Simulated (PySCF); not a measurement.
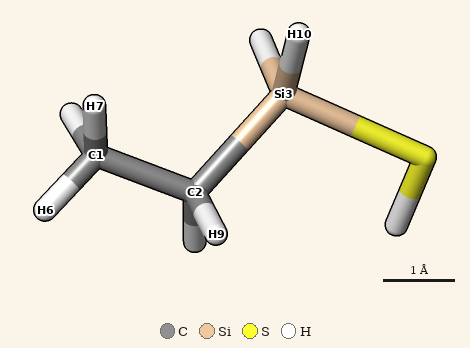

The structure as given in the input (stick view, seen at a tilt; atoms are numbered from 1 in the order of the input). Bond lengths as drawn: C–C 1.50 Å, C–H 1.07 to 1.11 Å, C–Si 1.89 Å, H–S 1.32 Å, H–Si 1.45 to 1.46 Å and S–Si 2.21 Å.

Geometry relaxation of C$_{2}$H$_{8}$SSi

The run: geometry relaxation of C$_{2}$H$_{8}$SSi, SMILES CC[SiH2]S. Method and program: PBE0-D3(BJ)/def2-SVP geometry optimisation, gas phase (PySCF 2.14.0).

It belongs to a series of runs on one base structure; here: constitutional isomer.

### The input
```
{"job": {"xc": "PBE0", "basis": "def2-SVP", "d3": "d3bj", "grid": 1, "shake": 0.01, "kind": "geom"}, "charge": 0, "multiplicity": 1}
C     -1.614750    -0.533560     0.044760
C     -0.157610    -0.649120     0.359700
Si     0.725310     1.025430     0.305890
S      2.863580     0.732880     0.768310
H     -1.777510    -0.106350    -0.968140
H     -2.136520    -1.470320     0.082110
H     -2.112970     0.155680     0.749030
H      0.316560    -1.333040    -0.356110
H     -0.040970    -1.094820     1.367790
H      0.299650     1.938550     1.368090
H      0.651300     1.626950    -1.006350
H      3.023620    -0.320550    -0.003450
```

The first line tells a small driver script what to run in PySCF; the rest is the geometry in Å.

Run as:
```bash
OMP_NUM_THREADS=1 python <driver script> task.json out
```

### What the program printed
```
step   0  E = -768.10843291  max force = 0.027262
step   1  E = -768.11288113  max force = 0.008281
step   2  E = -768.11378907  max force = 0.003232
step   3  E = -768.11396548  max force = 0.000978
step   4  E = -768.11403399  max force = 0.001199
step   5  E = -768.11412187  max force = 0.001334
step   6  E = -768.11415633  max force = 0.000574
step   7  E = -768.11417148  max force = 0.000409
step   8  E = -768.11417740  max force = 0.000442
optimisation converged
```

### Trajectory as extended XYZ (Å, eV, eV/Å), 9 frames, from step=0 to step=8
```
12
Properties=species:S:1:pos:R:3:forces:R:3 step=0 energy=-20901.29507
C    -1.6147   -0.5336    0.0448   -0.5500   1.4019  -0.5219
C    -0.1576   -0.6491    0.3597    0.4064   0.0732   0.4213
Si    0.7253    1.0254    0.3059    1.3614  -1.2694   0.6708
S     2.8636    0.7329    0.7683   -0.6240   0.9008   0.6160
H    -1.7775   -0.1064   -0.9681   -0.0203  -0.1467   0.2226
H    -2.1365   -1.4703    0.0821   -0.4481  -0.9150   0.0634
H    -2.1130    0.1557    0.7490   -0.0956  -0.0959  -0.0262
H     0.3166   -1.3330   -0.3561    0.2850  -0.0803  -0.0427
H    -0.0410   -1.0948    1.3678    0.2591   0.1190  -0.1748
H     0.2997    1.9385    1.3681   -0.3187   0.3645   0.2713
H     0.6513    1.6269   -1.0064   -0.3237   0.4368  -0.8422
H     3.0236   -0.3206   -0.0034    0.0684  -0.7888  -0.6576
12
Properties=species:S:1:pos:R:3:forces:R:3 step=1 energy=-20901.41611
C    -1.6819   -0.3078   -0.0580   -0.0359  -0.1988   0.0582
C    -0.2284   -0.5733    0.3162    0.0720  -0.0480  -0.0033
Si    0.9273    0.9146    0.3244   -0.4258  -0.0550   0.1493
S     2.8375    0.3181    1.1208    0.0532  -0.1985  -0.3552
H    -1.7716    0.1183   -1.0661   -0.0336   0.0535  -0.0973
H    -2.2703   -1.2459   -0.0403    0.0812   0.1906  -0.0246
H    -2.1613    0.3905    0.6435   -0.0180   0.0487   0.0198
H     0.2163   -1.3066   -0.3790   -0.0084  -0.0833   0.0161
H    -0.1610   -1.0222    1.3206    0.0270  -0.0530   0.0171
H     0.4314    1.9416    1.2856    0.0643   0.0820   0.0313
H     0.9286    1.5333   -1.0389    0.2326  -0.0197  -0.0059
H     2.9624   -0.7619    0.2951   -0.0087   0.2813   0.1946
12
Properties=species:S:1:pos:R:3:forces:R:3 step=2 energy=-20901.44082
C    -1.6836   -0.3065   -0.0596   -0.0099   0.0027   0.0050
C    -0.2376   -0.5940    0.3313    0.0410  -0.0060  -0.0133
Si    0.9084    0.9028    0.3405   -0.1662  -0.0286   0.0531
S     2.8447    0.3360    1.0879    0.0562  -0.0133  -0.0454
H    -1.7574    0.1236   -1.0713    0.0040   0.0063   0.0089
H    -2.2897   -1.2265   -0.0507   -0.0006   0.0219  -0.0064
H    -2.1582    0.4036    0.6357   -0.0011   0.0110  -0.0042
H     0.2048   -1.3371   -0.3570    0.0026   0.0023   0.0220
H    -0.1787   -1.0441    1.3371   -0.0102  -0.0047  -0.0039
H     0.4393    1.9502    1.2980    0.0123  -0.0100  -0.0099
H     0.9599    1.5140   -1.0250    0.0622  -0.0229  -0.0052
H     2.9769   -0.7233    0.2569    0.0096   0.0414  -0.0007
12
Properties=species:S:1:pos:R:3:forces:R:3 step=3 energy=-20901.44562
C    -1.6849   -0.2991   -0.0586    0.0077   0.0381  -0.0099
C    -0.2460   -0.6079    0.3446    0.0040  -0.0112   0.0110
Si    0.8991    0.8860    0.3517    0.0137  -0.0014  -0.0045
S     2.8578    0.3466    1.0676    0.0022   0.0218   0.0485
H    -1.7407    0.1322   -1.0711    0.0013   0.0005   0.0070
H    -2.3087   -1.2058   -0.0563   -0.0111  -0.0184   0.0027
H    -2.1538    0.4220    0.6298    0.0047  -0.0018   0.0003
H     0.1949   -1.3573   -0.3370   -0.0017   0.0064   0.0038
H    -0.1990   -1.0563    1.3518   -0.0167   0.0055  -0.0005
H     0.4352    1.9386    1.3044   -0.0022  -0.0117   0.0018
H     0.9686    1.4881   -1.0168   -0.0139  -0.0133  -0.0096
H     3.0065   -0.6884    0.2138    0.0119  -0.0145  -0.0503
12
Properties=species:S:1:pos:R:3:forces:R:3 step=4 energy=-20901.44749
C    -1.6856   -0.2904   -0.0576    0.0063   0.0286  -0.0131
C    -0.2528   -0.6167    0.3547   -0.0033  -0.0114   0.0147
Si    0.8979    0.8717    0.3579    0.0616   0.0083  -0.0182
S     2.8670    0.3461    1.0591   -0.0250   0.0035   0.0459
H    -1.7292    0.1397   -1.0712   -0.0006  -0.0024   0.0060
H    -2.3220   -1.1884   -0.0570   -0.0078  -0.0142   0.0040
H    -2.1481    0.4392    0.6260    0.0011  -0.0038   0.0029
H     0.1839   -1.3723   -0.3223   -0.0018   0.0020  -0.0011
H    -0.2168   -1.0621    1.3635   -0.0128   0.0082  -0.0005
H     0.4349    1.9248    1.3098   -0.0002  -0.0054   0.0054
H     0.9676    1.4677   -1.0134   -0.0299  -0.0071  -0.0060
H     3.0323   -0.6606    0.1744    0.0124  -0.0064  -0.0398
12
Properties=species:S:1:pos:R:3:forces:R:3 step=5 energy=-20901.44988
C    -1.6875   -0.2713   -0.0548    0.0017  -0.0023  -0.0064
C    -0.2667   -0.6307    0.3732   -0.0117   0.0012   0.0037
Si    0.9015    0.8435    0.3675    0.0686   0.0119  -0.0199
S     2.8816    0.3296    1.0472   -0.0421  -0.0259   0.0142
H    -1.7107    0.1530   -1.0714   -0.0024  -0.0026   0.0009
H    -2.3470   -1.1531   -0.0544   -0.0006  -0.0006   0.0038
H    -2.1374    0.4746    0.6195   -0.0027  -0.0031   0.0049
H     0.1588   -1.4000   -0.2947   -0.0005  -0.0045  -0.0021
H    -0.2519   -1.0682    1.3858   -0.0014   0.0078   0.0024
H     0.4441    1.8966    1.3216    0.0068   0.0050   0.0060
H     0.9622    1.4308   -1.0083   -0.0266   0.0029   0.0021
H     3.0821   -0.6061    0.0927    0.0109   0.0101  -0.0097
12
Properties=species:S:1:pos:R:3:forces:R:3 step=6 energy=-20901.45082
C    -1.6909   -0.2579   -0.0517   -0.0014  -0.0194   0.0019
C    -0.2771   -0.6360    0.3842   -0.0142   0.0148  -0.0094
Si    0.9077    0.8255    0.3716    0.0295   0.0050  -0.0093
S     2.8887    0.3035    1.0392   -0.0264  -0.0289  -0.0080
H    -1.7042    0.1598   -1.0711   -0.0023  -0.0004  -0.0010
H    -2.3634   -1.1301   -0.0478    0.0026   0.0058   0.0026
H    -2.1324    0.4985    0.6166   -0.0024  -0.0002   0.0036
H     0.1391   -1.4157   -0.2774    0.0028  -0.0059   0.0014
H    -0.2737   -1.0664    1.3998    0.0063   0.0042   0.0040
H     0.4616    1.8791    1.3309    0.0088   0.0066   0.0029
H     0.9599    1.4113   -1.0051   -0.0092   0.0070   0.0051
H     3.1137   -0.5729    0.0346    0.0058   0.0113   0.0061
12
Properties=species:S:1:pos:R:3:forces:R:3 step=7 energy=-20901.45123
C    -1.6956   -0.2502   -0.0478   -0.0018  -0.0210   0.0063
C    -0.2836   -0.6341    0.3888   -0.0131   0.0201  -0.0150
Si    0.9141    0.8174    0.3718   -0.0094  -0.0018   0.0009
S     2.8905    0.2745    1.0321   -0.0024  -0.0166  -0.0134
H    -1.7080    0.1617   -1.0695   -0.0013   0.0018  -0.0005
H    -2.3726   -1.1189   -0.0381    0.0025   0.0063   0.0013
H    -2.1328    0.5116    0.6170    0.0000   0.0023   0.0014
H     0.1268   -1.4203   -0.2688    0.0050  -0.0043   0.0044
H    -0.2828   -1.0592    1.4066    0.0087   0.0000   0.0033
H     0.4825    1.8716    1.3375    0.0068   0.0031   0.0000
H     0.9622    1.4072   -1.0032    0.0054   0.0059   0.0038
H     3.1282   -0.5625   -0.0025   -0.0004   0.0043   0.0074
12
Properties=species:S:1:pos:R:3:forces:R:3 step=8 energy=-20901.45139
C    -1.6999   -0.2477   -0.0437   -0.0007  -0.0115   0.0053
C    -0.2861   -0.6283    0.3887   -0.0087   0.0139  -0.0111
Si    0.9186    0.8175    0.3696   -0.0228  -0.0039   0.0049
S     2.8896    0.2521    1.0252    0.0121  -0.0018  -0.0078
H    -1.7171    0.1607   -1.0668   -0.0005   0.0024   0.0007
H    -2.3755   -1.1173   -0.0284    0.0006   0.0033   0.0009
H    -2.1359    0.5155    0.6205    0.0016   0.0028   0.0002
H     0.1225   -1.4169   -0.2673    0.0041  -0.0018   0.0041
H    -0.2811   -1.0508    1.4077    0.0055  -0.0022   0.0013
H     0.5000    1.8721    1.3407    0.0033  -0.0011  -0.0008
H     0.9675    1.4133   -1.0026    0.0093   0.0021   0.0010
H     3.1264   -0.5715   -0.0198   -0.0037  -0.0023   0.0012
```

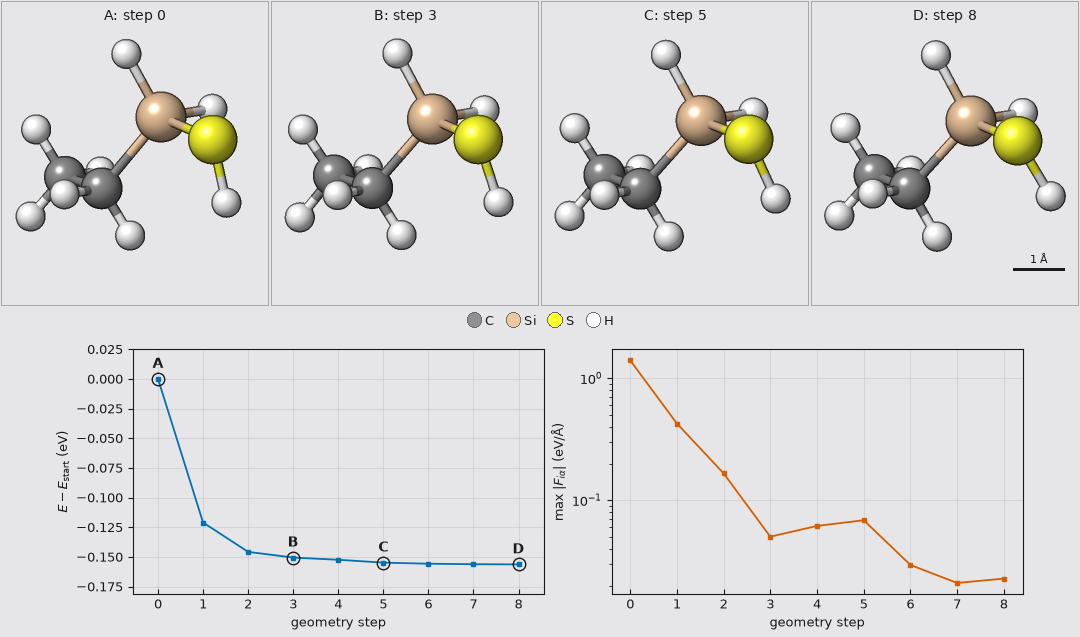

Frames of the relaxation (ball-and-stick view, seen at a tilt) above the curves, on which the letters mark them (steps are counted from 0).

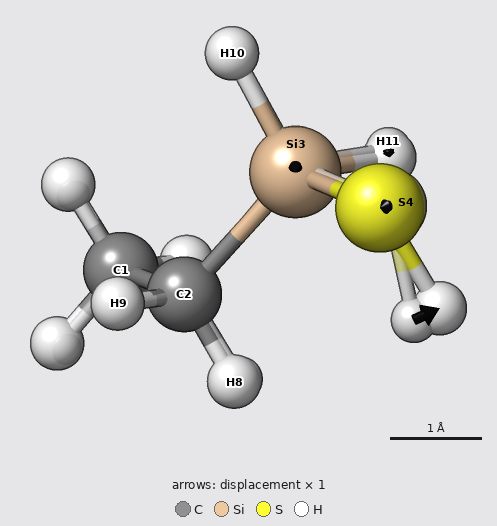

Start (faint) and end (solid) with the displacements as black arrows, at true length (ball-and-stick view, seen at a tilt). The two geometries are laid on each other by the best rigid fit. H12 moves most after the best rigid fit: 0.32 Å. Largest moves by element: H 0.32 Å, S 0.13 Å, Si 0.11 Å, C 0.05 Å. Among the contacts that change: Si3–S4 2.207 → 2.153 Å, Si3–H11 1.445 → 1.497 Å, S4–H12 1.316 → 1.352 Å, C1–C2 1.495 → 1.527 Å. Among the angles that change: H10–Si3–H11 112.6° → 108.9°, S4–Si3–H11 107.2° → 110.7°, C2–Si3–S4 109.2° → 112.4°. Over 8 geometry steps the energy falls by 0.156 eV. Largest force component: 1.4 eV/Å at the start, 0.023 eV/Å at the end. (Atoms are counted from 1 in the order of the input.)

### Results in brief

- outcome: converged
- total energy: −768.114177 hartree
- dipole moment: 1.88 D
- point group: C1
- hardware: 1 CPU thread, shared host
- wall time: 30 s
- peak memory: 0.42 GiB

Hardware: one thread of Arm Neoverse V2. The machine was shared with other jobs.
